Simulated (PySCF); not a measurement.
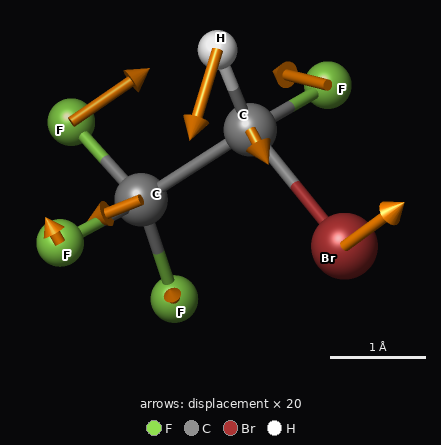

This is a relaxation of C₂HBrF₄. The starting structure is drawn; orange arrows show the displacements, 20 times their true length. The two geometries are superimposed by the best rigid fit.

The picture is a ball-and-stick view, seen at a tilt.

The start comes from GFN2-xTB. Its atoms were then displaced at random by about 0.01 Å.

Method: PySCF, PBE0-D3(BJ)/def2-TZVP geometry optimisation, gas phase. 

**What happened in the run?**

The H atom moves most after the best rigid fit: 0.052 Å. By element the largest moves are H 0.052 Å, F 0.051 Å, Br 0.048 Å, C 0.033 Å. Near-neighbour distances that change, for instance: C–C 1.497 → 1.531 Å, C–F 1.342 → 1.324 Å, C–F 1.331 → 1.347 Å, C–H 1.101 → 1.090 Å. Among the angles between lasting bonds that change: F–C–F 105.2° → 108.1°, Br–C–C 108.5° → 111.0°, C–C–H 111.5° → 109.3°. After 6 geometry steps the energy has fallen by 0.086 eV. The run took 2.6 min on 1 thread of Intel(R) Xeon(R) Platinum 8375C CPU @ 2.90GHz, on a shared host.
